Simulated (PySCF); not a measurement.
## Electronic structure of C9H9NSi in real space

Input file:

```
{"job": {"kind": "nmr", "xc": "PBE0", "basis": "pcSseg-1"}, "charge": 0, "multiplicity": 1}
C      2.786727    -1.345511     0.046561
C      1.451557    -1.344822    -0.003776
C      0.793606    -0.033036     0.028875
C     -0.668525     0.023244    -0.023366
C     -1.380171     1.227971    -0.001622
C     -2.760480     1.196090    -0.054766
C     -3.403647    -0.030246    -0.128654
C     -2.615768    -1.171213    -0.145464
N     -1.300420    -1.150159    -0.094602
C      1.632613     1.020583     0.105995
Si     3.419516     0.424706     0.146554
H      3.360254    -2.257204     0.027595
H      0.830398    -2.224687    -0.065781
H     -0.860662     2.171345     0.055568
H     -3.329453     2.115182    -0.038908
H     -4.479236    -0.098902    -0.172184
H     -3.062046    -2.156383    -0.202560
H      1.290318     2.040727     0.138490
H      4.099214     0.751860     1.401090
H      4.191059     0.851133    -1.022082
```

Command:

```sh
OMP_NUM_THREADS=1 python probes_run.py task.json out
```

Geometry: GFN2-xTB.

All numbers below come from PySCF 2.14.0, PBE0/pcSseg-1, SCF density, gas phase, non-relativistic.

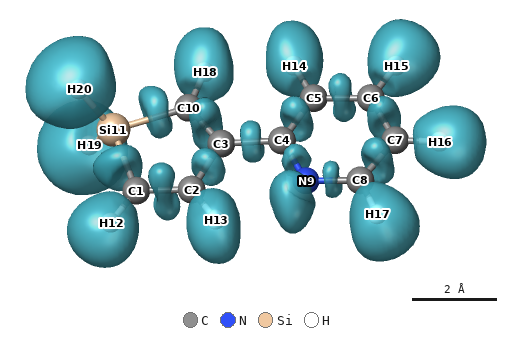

Figure 1. Isosurface of the ELF at 0.8 (cyan), seen at a tilt. Core shells and regions of very low density are left out.

### What do the ELF domains correspond to?

The surface consists of eight regions between bonded C–C atoms (shared pairs), two regions between bonded C–N atoms (shared pairs), two regions between bonded C–Si atoms (shared pairs), nine regions around hydrogen nuclei and one lobe on N, pointing away from the bonds (lone pairs). Profiles from the grid: C–N (1.32 Å): the ELF peaks at about 0.90 between the atoms, as expected for a covalent bond. C–C (1.34 Å): the ELF peaks at about 0.90 between the atoms: a short, multiple covalent bond.

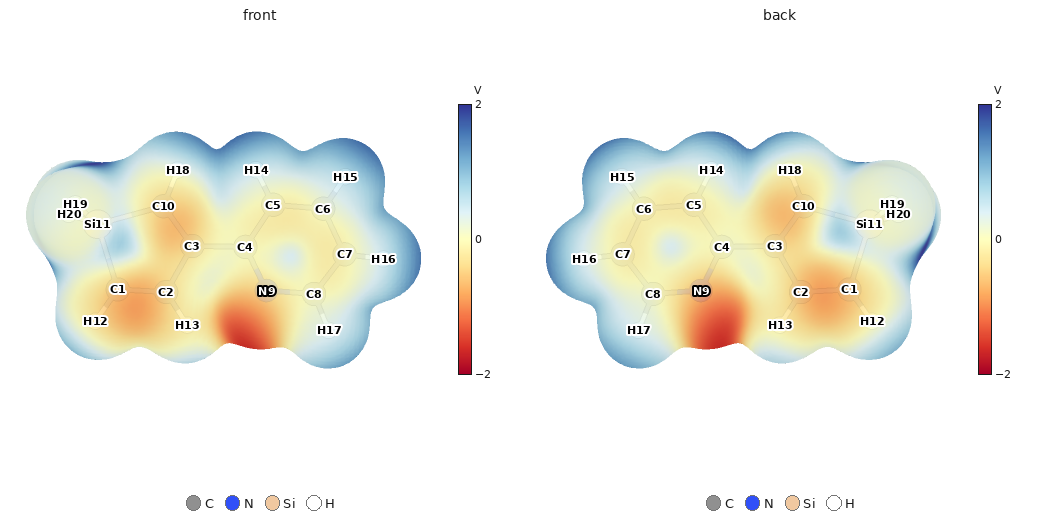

Figure 2. The molecular electrostatic potential painted on the density surface at 0.004 e/bohr³, seen from the front and from behind; red is negative and blue positive.

### Which sites attract a positive test charge, and which a negative one?

A positive charge is drawn to the negative regions and a negative charge to the positive ones. The most negative region (about −1.6 V) lies over N9, the most positive (about +1.9 V) over Si11. N9 is a likely acceptor of a hydrogen bond.

### How polar is the molecule by this calculation?

Its dipole moment is 2.14 D.

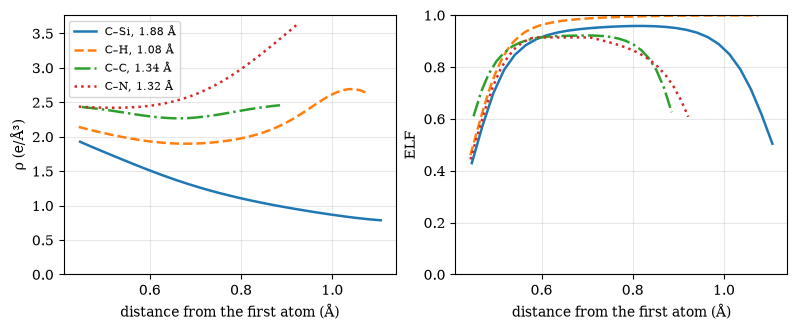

Figure 3. Total electron density and ELF along straight lines between neighbouring atoms. The curves leave out the atomic cores.

### What can be read from the curves?

C–Si (1.88 Å): ρ at the midpoint is about 0.93 e/Å³; the ELF peaks at about 0.95 between the atoms (a covalent bond).
C–H (1.08 Å): the density is about 2 e/Å³ at the midpoint; the ELF climbs to about 1 towards the hydrogen, as it does in any bond to H; a covalent bond by its length.
C–C (1.34 Å): ρ is about 2.3 e/Å³ halfway; the ELF peaks at about 0.90 between the atoms; a multiple bond.
C–N (1.32 Å): ρ at the midpoint is about 2.5 e/Å³; the ELF peaks at about 0.90 between the atoms: a covalent bond.

The PBE0/pcSseg-1 NMR shielding run behind this (20 atoms in its input) took 2.3 min on one thread of Arm Neoverse N1, with a peak memory of 1.1 GiB. The host was shared with other jobs.
